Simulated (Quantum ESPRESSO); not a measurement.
# LaSb: infrared lines

LaSb in the cubic space group F4̄3m, with a = 7.279 Å. Zone-centre modes computed with PBE in Quantum ESPRESSO (a plane-wave cutoff of 544 eV and 6 × 6 × 6 k-points), at the computed lattice constants. Each line is drawn with a width of 4 cm⁻¹, chosen for the plot; the lines are those of transverse modes, and the longitudinal ones of polar modes lie higher.

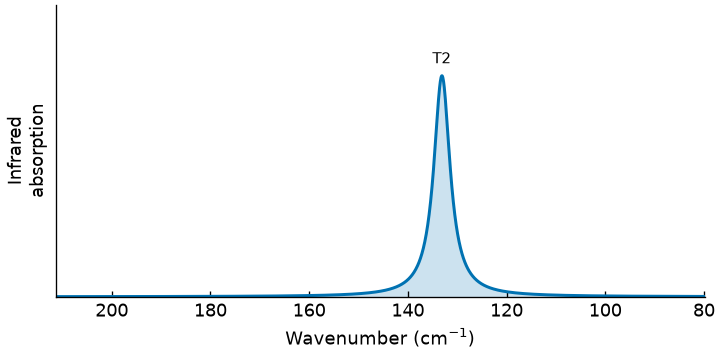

With two atoms in the primitive cell there are 3 optical modes. The two transverse ones lie at 133.1 cm⁻¹; the longitudinal one is lifted by its electric field.

This is a hypothetical crystal: its structure was drawn up for calculations, not measured.

Wall times in the study that this comes from, which may hold more runs than are used here (PBE, LaSb, 2 atoms, k-mesh 6×6×6, cutoff 40 Ry), on shared hosts:

| program | run | hardware | wall time |
| --- | --- | --- | --- |
| Quantum ESPRESSO's pw.x | SCF | 4 MPI ranks of Arm Neoverse V1 | 12 s |
| Quantum ESPRESSO's ph.x | phonons by linear response | 4 MPI ranks of Arm Neoverse V1 | 2.8 min |
| Quantum ESPRESSO's dynmat.x | zone-centre modes, IR and Raman | 1 thread of Arm Neoverse V1 | 0.46 s |

Each time is that of one step. Some steps read the files of earlier runs, which need not all be listed here.

[This study's Quantum ESPRESSO runs used version 7.5.]
